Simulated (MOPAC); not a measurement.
Frequency calculation, with input and output: InNH₃O

System: InNH₃O, multiplicity 2, SMILES [NH2][In][OH].
Method: PM3, unrestricted (MOPAC 23.2.5).

The geometry was optimised with PM3.

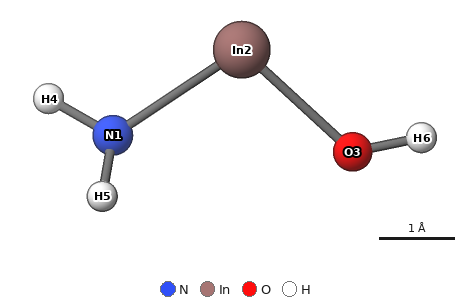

**Figure 1.** The structure as given in the input (ball-and-stick view, seen on its broad side; atoms are numbered from 1 in the order of the input). Sticks mark near contacts.

The input (input.mop)
```
PM3 UHF FORCE THERMO(298,398,100) AUX(PRECISION=6) THREADS=1
PM3 frequencies
[NH2][In][OH]
N     -1.015108 +1    -0.177942 +1    -0.933680 +1
In     1.008623 +1    -0.054428 +1    -0.326164 +1
O      0.860566 +1    -0.119298 +1     1.690772 +1
H     -1.191607 +1    -0.285119 +1    -1.906029 +1
H     -1.632629 +1     0.504893 +1    -0.556308 +1
H      1.572055 +1    -0.253002 +1     2.289283 +1
```

Machine: 1 thread of Intel Xeon (Granite Rapids), 64 GiB of memory available, shared host.

Command:
```bash
mopac input.mop
```

What the program printed
```
MOPAC v23.2.5
PM3 CALCULATION RESULTS

 *  PM3        - The PM3 Hamiltonian to be used
 *  UHF        - UNRESTRICTED HARTREE-FOCK CALCULATION
 *  FORCE      - FORCE CALCULATION SPECIFIED
 *  THREADS=1  - MULTI-THREADING NOT USED
 *  AUX        - OUTPUT AUXILIARY INFORMATION
 *  THERMO     - THERMODYNAMIC QUANTITIES TO BE CALCULATED
PM3 UHF FORCE THERMO(298,398,100) AUX(PRECISION=6) THREADS=1
 PM3 frequencies
 [NH2][In][OH]
   ATOM   CHEMICAL          X               Y               Z
  NUMBER   SYMBOL      (ANGSTROMS)     (ANGSTROMS)     (ANGSTROMS)

     1       N         -1.01510800  *  -0.17794200  *  -0.93368000  *
     2      In          1.00862300  *  -0.05442800  *  -0.32616400  *
     3       O          0.86056600  *  -0.11929800  *   1.69077200  *
     4       H         -1.19160700  *  -0.28511900  *  -1.90602900  *
     5       H         -1.63262900  *   0.50489300  *  -0.55630800  *
     6       H          1.57205500  *  -0.25300200  *   2.28928300  *

          CARTESIAN COORDINATES

    NO.       ATOM           X           Y           Z

     1         N         -1.0151     -0.1779     -0.9337
     2        In          1.0086     -0.0544     -0.3262
     3         O          0.8606     -0.1193      1.6908
     4         H         -1.1916     -0.2851     -1.9060
     5         H         -1.6326      0.5049     -0.5563
     6         H          1.5721     -0.2530      2.2893

           Empirical Formula: H3 N O In  =     6 atoms

      MOLECULAR POINT GROUP   :   C1

          UHF CALCULATION, NO. OF ALPHA ELECTRONS =    9
                           NO. OF BETA  ELECTRONS =    8

          HEAT OF FORMATION =     -10.361085 KCALS/MOLE

          CARTESIAN COORDINATE DERIVATIVES

   NUMBER  ATOM         X            Y            Z

     1       N     -0.017357     0.002550    -0.010406
     2      In      0.019590     0.001802    -0.009366
     3       O     -0.014819    -0.010496    -0.003051
     4       H     -0.006177     0.009482     0.009053
     5       H      0.000765    -0.014820     0.003186
     6       H      0.017998     0.011481     0.010583

 DIPOLE           X         Y         Z       TOTAL
 POINT-CHG.    -1.985    -2.503     0.049     3.195
 HYBRID        -0.014     1.316    -0.515     1.413
 SUM           -1.999    -1.187    -0.466     2.372

          GRADIENT NORM =   0.04731

          MOLECULAR WEIGHT =  147.85

          ROTATIONAL CONSTANTS IN CM(-1)

          A =    0.37956745   B =    0.17923594   C =    0.12270283

           PRINCIPAL MOMENTS OF INERTIA IN UNITS OF 10**(-40)*GRAM-CM**2

          A =       73.7491   B =      156.1782   C =      228.1345

          ORIENTATION OF MOLECULE IN FORCE CALCULATION

    NO.       ATOM         X         Y         Z

     1          N      -1.9367   -0.2274    0.0030
     2         In       0.1799   -0.2274    0.0030
     3          O       0.6134    1.7490    0.0030
     4          H      -2.3908   -1.1033    0.1240
     5          H      -2.3790    0.2786   -0.7307
     6          H       1.4577    2.1257    0.1693

    FIRST DERIVATIVES WILL BE USED IN THE CALCULATION OF SECOND DERIVATIVES

          ESTIMATED TIME TO COMPLETE CALCULATION =        0.14 SECONDS

    FOR POINT-GROUP C1   THERE ARE   1 UNIQUE SYMMETRY FUNCTIONS.

 STEP:   1 TIME =     0.00 SECS, INTEGRAL =      0.00 TIME LEFT: 172799.99
 STEP:   2 TIME =     0.00 SECS, INTEGRAL =      0.01 TIME LEFT: 172799.99
 STEP:   3 TIME =     0.00 SECS, INTEGRAL =      0.01 TIME LEFT: 172799.98
 STEP:   4 TIME =     0.00 SECS, INTEGRAL =      0.02 TIME LEFT: 172799.98
 STEP:   5 TIME =     0.00 SECS, INTEGRAL =      0.02 TIME LEFT: 172799.98
 STEP:   6 TIME =     0.00 SECS, INTEGRAL =      0.02 TIME LEFT: 172799.97
 STEP:   7 TIME =     0.00 SECS, INTEGRAL =      0.03 TIME LEFT: 172799.97
 STEP:   8 TIME =     0.00 SECS, INTEGRAL =      0.03 TIME LEFT: 172799.96
 STEP:   9 TIME =     0.00 SECS, INTEGRAL =      0.03 TIME LEFT: 172799.96
 STEP:  10 TIME =     0.00 SECS, INTEGRAL =      0.04 TIME LEFT: 172799.96
 STEP:  11 TIME =     0.00 SECS, INTEGRAL =      0.04 TIME LEFT: 172799.96
 STEP:  12 TIME =     0.00 SECS, INTEGRAL =      0.04 TIME LEFT: 172799.95
 STEP:  13 TIME =     0.00 SECS, INTEGRAL =      0.05 TIME LEFT: 172799.95
 STEP:  14 TIME =     0.00 SECS, INTEGRAL =      0.05 TIME LEFT: 172799.95
 STEP:  15 TIME =     0.00 SECS, INTEGRAL =      0.05 TIME LEFT: 172799.95
 STEP:  16 TIME =     0.00 SECS, INTEGRAL =      0.05 TIME LEFT: 172799.94
 STEP:  17 TIME =     0.00 SECS, INTEGRAL =      0.06 TIME LEFT: 172799.94
 STEP:  18 TIME =     0.00 SECS, INTEGRAL =      0.06 TIME LEFT: 172799.93

(To convert to Hartree/Bohr^2, multiply by (10^(-21) x N x a0^2)/(4.184 x 627.51) =  0.0642)

           FORCE MATRIX IN MILLIDYNES/ANGSTROM

                  N  1      In  2       O  3       H  4       H  5       H  6
 ------------------------------------------------------------------------------
     N    1  10.833333
    In    2   1.285637   4.266719
     O    3   0.196555   3.165649  10.369310
     H    4   6.328853   0.316301   0.070742   6.915041
     H    5   6.282477   0.318432   0.027439   0.927811   6.863408
     H    6   0.122979   0.470863   8.666743   0.021371   0.018921   8.894020

          HEAT OF FORMATION =     -10.361085 KCALS/MOLE

          ZERO POINT ENERGY      23.749 KCAL/MOL

           NORMAL COORDINATE ANALYSIS (Total motion = 1 Angstrom)

   Root No.       1         2         3         4         5         6         7         8

                 1 A       2 A       3 A       4 A       5 A       6 A       7 A       8 A

                 100.9     222.5     348.8     438.7     587.9     714.8     744.7     825.4

           1   -0.0034   -0.0271   -0.0093    0.2719   -0.0134   -0.0099    0.0098   -0.0190
           2   -0.1519    0.0154    0.0033    0.0157   -0.0130   -0.0281   -0.0155    0.0424
           3   -0.0000   -0.0114    0.0114   -0.0108   -0.0053    0.0198    0.0298    0.0440
           4   -0.0229    0.0023    0.0011   -0.0336   -0.0019    0.0039   -0.0068   -0.0004
           5    0.0246    0.0009   -0.0002   -0.0007   -0.0317    0.0095   -0.0057   -0.0017
           6    0.0003   -0.0036   -0.0016   -0.0013    0.0003   -0.0012   -0.0020   -0.0011
           7    0.1520    0.0087    0.0135   -0.0236    0.0166   -0.0244    0.0371   -0.0135
           8   -0.0111   -0.0013   -0.0009   -0.0007    0.2510   -0.0364    0.0287    0.0069
           9   -0.0012    0.0288   -0.0516    0.0029   -0.0058   -0.0035    0.0049   -0.0034
          10    0.0961   -0.0039   -0.0011    0.1980   -0.1704   -0.2868   -0.1188    0.3073
          11   -0.2128    0.0626    0.0109    0.0802    0.0816    0.1194    0.0385   -0.1768
          12   -0.0598    0.4219    0.0983    0.2172    0.0583   -0.0038   -0.0768   -0.2484
          13   -0.0561   -0.0455   -0.0492    0.1899    0.0291    0.2879    0.3044    0.1586
          14   -0.1542   -0.3602   -0.0516   -0.0547    0.0545    0.0426   -0.0210   -0.1751
          15    0.0300   -0.2579   -0.0012   -0.0156    0.0151   -0.1199   -0.1619   -0.2208
          16    0.2095    0.0218   -0.1555    0.0380    0.2773    0.0777   -0.1323    0.0533
          17   -0.1435    0.0057    0.0275   -0.1526   -0.3311   -0.2701    0.3945   -0.1489
          18    0.0138   -0.0561    0.7429    0.0565    0.0594    0.0441   -0.0225    0.0353

   Root No.       9        10        11        12

                 9 A      10 A      11 A      12 A

                1648.6    3435.0    3561.3    3984.2

           1   -0.0449    0.0009   -0.0269   -0.0001
           2   -0.0158   -0.0458   -0.0133   -0.0001
           3   -0.0271    0.0295   -0.0166   -0.0000
           4   -0.0001    0.0000   -0.0002   -0.0001
           5   -0.0001   -0.0001   -0.0000   -0.0001
           6   -0.0001    0.0000   -0.0000   -0.0000
           7   -0.0002    0.0000    0.0001   -0.0519
           8    0.0002   -0.0000    0.0000   -0.0245
           9   -0.0000    0.0000    0.0000   -0.0102
          10    0.3184    0.2135    0.2102   -0.0000
          11   -0.1072    0.3902    0.4509    0.0010
          12    0.3334   -0.0516   -0.0939    0.0001
          13    0.3208   -0.2279    0.1820    0.0005
          14    0.3382    0.2525   -0.2640   -0.0003
          15    0.0540   -0.3629    0.3276    0.0005
          16   -0.0000   -0.0002   -0.0008    0.8360
          17   -0.0011    0.0001   -0.0003    0.3968
          18    0.0017    0.0001   -0.0001    0.1637

           MASS-WEIGHTED COORDINATE ANALYSIS (NORMAL COORDINATES)

   Root No.       1         2         3         4         5         6         7         8

                 1 A       2 A       3 A       4 A       5 A       6 A       7 A       8 A

                 100.9     222.5     348.8     438.7     587.9     714.8     744.7     825.4

           1   -0.0130   -0.1567   -0.0434    0.8788   -0.0428   -0.0638    0.0595   -0.1149
           2   -0.5752    0.0893    0.0156    0.0507   -0.0417   -0.1802   -0.0940    0.2568
           3   -0.0001   -0.0657    0.0530   -0.0349   -0.0170    0.1271    0.1811    0.2665
           4   -0.2489    0.0387    0.0141   -0.3111   -0.0172    0.0721   -0.1189   -0.0062
           5    0.2663    0.0143   -0.0023   -0.0065   -0.2901    0.1737   -0.0997   -0.0303
           6    0.0033   -0.0592   -0.0210   -0.0125    0.0027   -0.0227   -0.0352   -0.0189
           7    0.6153    0.0538    0.0674   -0.0814    0.0569   -0.1676    0.2411   -0.0875
           8   -0.0450   -0.0082   -0.0043   -0.0024    0.8581   -0.2501    0.1864    0.0449
           9   -0.0047    0.1782   -0.2567    0.0099   -0.0198   -0.0237    0.0317   -0.0219
          10    0.0976   -0.0060   -0.0014    0.1716   -0.1462   -0.4940   -0.1937    0.4988
          11   -0.2163    0.0971    0.0136    0.0695    0.0700    0.2056    0.0627   -0.2870
          12   -0.0608    0.6543    0.1228    0.1883    0.0500   -0.0066   -0.1253   -0.4031
          13   -0.0570   -0.0706   -0.0615    0.1647    0.0250    0.4959    0.4962    0.2574
          14   -0.1566   -0.5586   -0.0645   -0.0475    0.0468    0.0734   -0.0342   -0.2843
          15    0.0305   -0.3999   -0.0014   -0.0135    0.0130   -0.2066   -0.2639   -0.3584
          16    0.2128    0.0337   -0.1943    0.0329    0.2380    0.1338   -0.2156    0.0865
          17   -0.1458    0.0088    0.0344   -0.1323   -0.2842   -0.4651    0.6432   -0.2417
          18    0.0140   -0.0870    0.9283    0.0490    0.0510    0.0760   -0.0366    0.0573

   Root No.       9        10        11        12

                 9 A      10 A      11 A      12 A

                1648.6    3435.0    3561.3    3984.2

           1   -0.2403    0.0050   -0.1441   -0.0003
           2   -0.0846   -0.2442   -0.0715   -0.0005
           3   -0.1448    0.1574   -0.0891   -0.0001
           4   -0.0015    0.0001   -0.0026   -0.0012
           5   -0.0018   -0.0008   -0.0002   -0.0006
           6   -0.0017    0.0005   -0.0004   -0.0002
           7   -0.0013    0.0002    0.0004   -0.2135
           8    0.0013   -0.0002    0.0000   -0.1010
           9   -0.0001    0.0001    0.0001   -0.0418
          10    0.4567    0.3053    0.3025   -0.0000
          11   -0.1538    0.5579    0.6490    0.0011
          12    0.4782   -0.0738   -0.1351    0.0001
          13    0.4602   -0.3258    0.2619    0.0005
          14    0.4852    0.3609   -0.3800   -0.0003
          15    0.0775   -0.5189    0.4715    0.0005
          16   -0.0001   -0.0002   -0.0011    0.8636
          17   -0.0015    0.0001   -0.0004    0.4099
          18    0.0025    0.0001   -0.0001    0.1691

          DESCRIPTION OF VIBRATIONS

 VIBRATION          1    1A          ATOM PAIR     ENERGY CONTRIBUTION    RADIAL
 FREQUENCY           100.86         N 1 -- In2         +31.7% (536.7%)      7.3%
 TRANSITION DIPOLE   0.5397         In2 -- O 3         +29.7% (520.0%)      1.7%
 TRAVEL (Ang.)       0.3369         N 1 -- H 5         +26.1% (487.2%)     24.7%
 REDUCED MASS        5.8887         N 1 -- H 4         +11.9% (329.1%)     96.7%
 EFFECTIVE MASS    503.5940
 FORCE CONSTANT      0.0353

 VIBRATION          2    2A          ATOM PAIR     ENERGY CONTRIBUTION    RADIAL
 FREQUENCY           222.47         N 1 -- H 4         +51.3% (278.5%)      0.0%
 TRANSITION DIPOLE   0.2556         N 1 -- H 5         +43.8% (257.5%)      2.7%
 TRAVEL (Ang.)       0.8085         N 1 -- In2          +3.8% ( 75.6%)     87.1%
 REDUCED MASS        0.4637         In2 -- O 3          +0.8% ( 34.1%)      0.6%
 EFFECTIVE MASS      7.0491
 FORCE CONSTANT      0.0135

 VIBRATION          3    3A          ATOM PAIR     ENERGY CONTRIBUTION    RADIAL
 FREQUENCY           348.81         O 3 -- H 6         +82.5% ( 98.2%)      0.0%
 TRANSITION DIPOLE   0.9222         N 1 -- H 5          +8.3% ( 31.1%)      0.6%
 TRAVEL (Ang.)       0.4640         N 1 -- H 4          +7.8% ( 30.1%)      1.2%
 REDUCED MASS        0.8979         N 1 -- In2          +0.7% (  9.1%)     36.3%
 EFFECTIVE MASS      1.6376
 FORCE CONSTANT      0.0644

 VIBRATION          4    4A          ATOM PAIR     ENERGY CONTRIBUTION    RADIAL
 FREQUENCY           438.71         N 1 -- In2         +44.2% (159.0%)     99.7%
 TRANSITION DIPOLE   0.8192         N 1 -- H 5         +31.1% (133.2%)     12.2%
 TRAVEL (Ang.)       0.1271         N 1 -- H 4         +22.9% (114.3%)     20.2%
 REDUCED MASS        9.5217         O 3 -- H 6          +1.2% ( 25.9%)     10.6%
 EFFECTIVE MASS     30.4642
 FORCE CONSTANT      1.0797

 VIBRATION          5    5A          ATOM PAIR     ENERGY CONTRIBUTION    RADIAL
 FREQUENCY           587.93         In2 -- O 3         +58.4% (114.1%)     97.7%
 TRANSITION DIPOLE   1.2278         O 3 -- H 6         +36.7% ( 90.4%)      6.0%
 TRAVEL (Ang.)       0.1093         N 1 -- H 4          +2.7% ( 24.3%)      6.7%
 REDUCED MASS        9.6001         N 1 -- H 5          +1.2% ( 16.6%)      0.4%
 EFFECTIVE MASS     23.4729
 FORCE CONSTANT      1.9551

 VIBRATION          6    6A          ATOM PAIR     ENERGY CONTRIBUTION    RADIAL
 FREQUENCY           714.79         N 1 -- H 5         +34.9% ( 82.4%)      3.3%
 TRANSITION DIPOLE   0.3000         N 1 -- H 4         +32.2% ( 79.0%)      7.2%
 TRAVEL (Ang.)       0.4151         O 3 -- H 6         +16.9% ( 57.3%)     27.8%
 REDUCED MASS        0.5476         In2 -- O 3         +10.3% ( 44.7%)     91.3%
 EFFECTIVE MASS      6.0356
 FORCE CONSTANT      0.1648

 VIBRATION          7    7A          ATOM PAIR     ENERGY CONTRIBUTION    RADIAL
 FREQUENCY           744.70         O 3 -- H 6         +35.0% ( 72.2%)     13.6%
 TRANSITION DIPOLE   0.3253         N 1 -- H 5         +29.8% ( 66.7%)      6.9%
 TRAVEL (Ang.)       0.4013         N 1 -- H 4         +16.7% ( 49.9%)      2.0%
 REDUCED MASS        0.5624         In2 -- O 3         +13.3% ( 44.5%)     58.9%
 EFFECTIVE MASS      5.1821
 FORCE CONSTANT      0.1837

 VIBRATION          8    8A          ATOM PAIR     ENERGY CONTRIBUTION    RADIAL
 FREQUENCY           825.42         N 1 -- H 4         +55.1% ( 71.6%)      1.2%
 TRANSITION DIPOLE   1.3807         N 1 -- H 5         +32.6% ( 55.1%)      0.0%
 TRAVEL (Ang.)       0.3560         O 3 -- H 6          +6.2% ( 24.0%)      2.6%
 REDUCED MASS        0.6447         N 1 -- In2          +5.4% ( 22.5%)      6.7%
 EFFECTIVE MASS      2.3935
 FORCE CONSTANT      0.2588

 VIBRATION          9    9A          ATOM PAIR     ENERGY CONTRIBUTION    RADIAL
 FREQUENCY          1648.60         N 1 -- H 4         +48.7% ( 57.1%)      3.8%
 TRANSITION DIPOLE   0.2791         N 1 -- H 5         +47.6% ( 56.4%)      4.0%
 TRAVEL (Ang.)       0.2793         N 1 -- In2          +3.7% ( 15.7%)     67.6%
 REDUCED MASS        0.5244
 EFFECTIVE MASS      1.6638
 FORCE CONSTANT      0.8397

 VIBRATION         10   10A          ATOM PAIR     ENERGY CONTRIBUTION    RADIAL
 FREQUENCY          3435.01         N 1 -- H 5         +54.4% ( 76.2%)     97.4%
 TRANSITION DIPOLE   0.1249         N 1 -- H 4         +44.9% ( 69.2%)     96.6%
 TRAVEL (Ang.)       0.1930         N 1 -- In2          +0.7% (  8.7%)      0.0%
 REDUCED MASS        0.5269
 EFFECTIVE MASS      1.5282
 FORCE CONSTANT      3.6628

 VIBRATION         11   11A          ATOM PAIR     ENERGY CONTRIBUTION    RADIAL
 FREQUENCY          3561.29         N 1 -- H 4         +55.2% ( 72.3%)     99.0%
 TRANSITION DIPOLE   0.2593         N 1 -- H 5         +44.5% ( 64.9%)     98.1%
 TRAVEL (Ang.)       0.1964         N 1 -- In2          +0.2% (  4.5%)     60.7%
 REDUCED MASS        0.4911
 EFFECTIVE MASS      1.2096
 FORCE CONSTANT      3.6694

 VIBRATION         12   12A          ATOM PAIR     ENERGY CONTRIBUTION    RADIAL
 FREQUENCY          3984.19         O 3 -- H 6         +99.6% (100.0%)     99.9%
 TRANSITION DIPOLE   0.5442         In2 -- O 3          +0.4% (  6.2%)     36.2%
 TRAVEL (Ang.)       0.1336
 REDUCED MASS        0.9482
 EFFECTIVE MASS      1.3885
 FORCE CONSTANT      8.8682

      SYMMETRY NUMBER FOR POINT-GROUP C1  =  1

          SYSTEM IS A GROUND STATE

 [NH2][In][OH]
 PM3 frequencies

          MOLECULE IS NOT LINEAR

          THERE ARE 12 GENUINE VIBRATIONS IN THIS SYSTEM
          THIS THERMODYNAMICS CALCULATION IS LIMITED TO
          MOLECULES WHICH HAVE NO INTERNAL ROTATIONS

                    CALCULATED THERMODYNAMIC PROPERTIES
                                          *
   TEMP. (K)   PARTITION FUNCTION   H.O.F.    ENTHALPY  HEAT CAPACITY ENTROPY
                                   KCAL/MOL   CAL/MOLE    CAL/K/MOL  CAL/K/MOL

 298.00  VIB.     0.6322D+01                  1466.2668     9.9737     8.5848
         ROT.     0.5783D+05                   888.2803     2.9808    24.7709
         INT.     0.3656D+06                  2354.5471    12.9545    33.3557
         TRA.     0.1738D+28                  1480.4672     4.9680    40.8814
         TOT.                      -10.361    3835.0143    17.9225    74.2371

 298.00  VIB.     0.6322D+01                  1466.2668     9.9737     8.5848
         ROT.     0.5783D+05                   888.2803     2.9808    24.7709
         INT.     0.3656D+06                  2354.5471    12.9545    33.3557
         TRA.     0.1738D+28                  1480.4672     4.9680    40.8814
         TOT.                      -10.361    3835.0143    17.9225    74.2371

 398.00  VIB.     0.1446D+02                  2575.3223    12.0653    11.7794
         ROT.     0.8925D+05                  1186.3609     2.9808    25.6334
         INT.     0.1291D+07                  3761.6833    15.0461    37.4128
         TRA.     0.2683D+28                  1977.2682     4.9680    42.3189
         TOT.                       -8.457    5738.9515    20.0141    79.7317

   *: NOTE: HEATS OF FORMATION ARE RELATIVE TO THE
            ELEMENTS IN THEIR STANDARD STATE AT 298K
              (=  Standard Enthalpy of Formation).

            Hvib:  Zero-point energy is not included.
                   frequencies of less than zero cm-1 are not included.
            Hrot = (3/2)RT
            Htra = (3/2)RT + pV = (5/2)RT

            Heat capacity is Cp, not Cv

           FORCE CONSTANT IN CARTESIAN COORDINATES (Millidynes/A)

    ATOM   CHEMICAL       X               Y               Z
   NUMBER   SYMBOL  FORCE CONSTANT  FORCE CONSTANT  FORCE CONSTANT

      1       N        4.823266        7.089053        4.339098
      2      In        2.026033        3.475407        0.096662
      3       O        7.374744        4.420782        0.366607
      4       H        1.873700        5.440765        0.633957
      5       H        1.788492        2.425315        3.662620
      6       H        7.069354        1.828193        0.336195

 *                    *
 * JOB ENDED NORMALLY *
 *                    *

 TOTAL JOB TIME:             0.10 SECONDS

 == MOPAC DONE ==
```

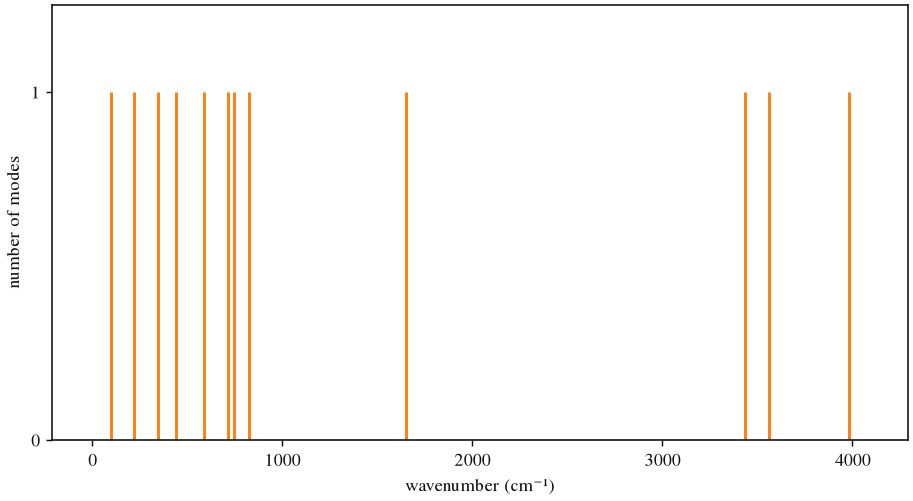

**Figure 2.** Harmonic vibrational wavenumbers from the force constants; neighbouring modes closer than 18 cm⁻¹ are counted in one stick. 12 modes from 101 to 3984 cm⁻¹, none imaginary.

Results in brief

```tsv
quantity	value
outcome	converged
heat of formation	−10.36 kcal/mol
basis functions	15
zero-point energy	0.037847 hartree
wavenumbers, lowest and highest	101 and 3984 cm⁻¹
peak memory	0.083 GiB
```

Remarks

MOPAC's energies along a path are heats of formation.
